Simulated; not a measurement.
# Layer-resolved density of states of nine layers of SrCl₂(110)

The density of states of nine layers of SrCl₂(110), projected onto the atoms of each layer (PBE, 6 × 4 k-points in the plane). Symbols along the top name the layers, the dashed line is the valence edge. The brightest or darkest 1 % of values share one colour.

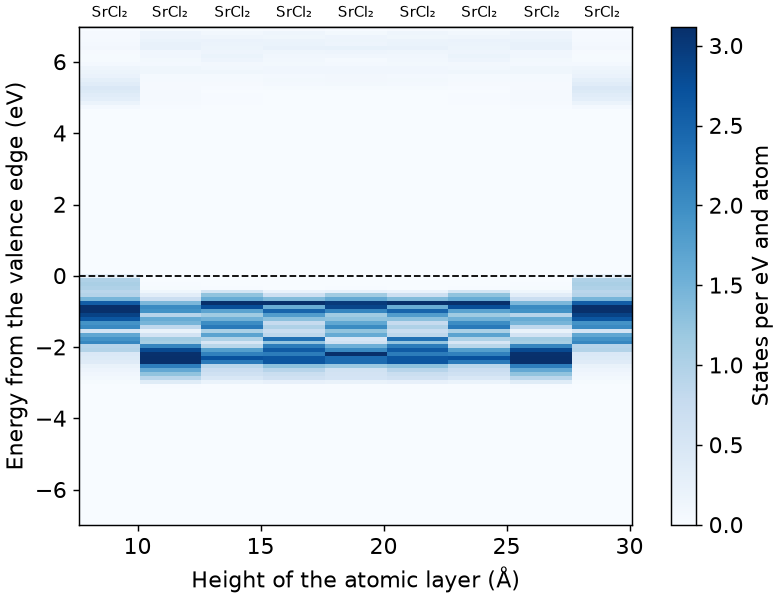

On this mesh of k-points the gap is 4.62 eV, and no layer has states in it.

Values given without a source come from calculations.

Run time: 9.4 min on 4 threads of Arm Neoverse V1, shared host (relaxation of atoms and DOS, PBE, SrCl2, 27 atoms, k-mesh 6×4×1, cutoff 420 eV).
